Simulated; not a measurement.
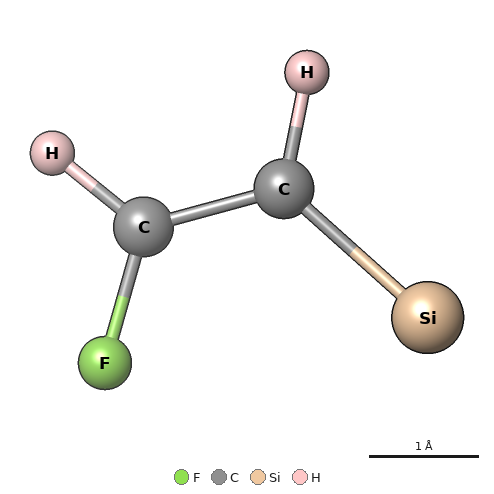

Depth is shown by fading: the farther an atom, the more it takes the colour of the background. The species has charge +1 and is a spin singlet. The computed structure is the end point of a PBE0-D4/def2-TZVP optimisation. No frequency run is at hand to confirm it as a minimum. Masses are those of the most abundant isotopes; constants are for the rigid equilibrium geometry.

Question: Classify the rotor and give the rotational constants (GHz).

Answer: An asymmetric top (Cs): A = 16.6, B = 4.01, C = 3.23 GHz. Ray's parameter κ is −0.88, close to the prolate limit.

The PBE0-D4/def2-TZVP run behind this (6 atoms in its input) took 15 s (wall time) on 2 threads of Intel Xeon Platinum 8488C. The host was shared with other jobs. The program was a development build.
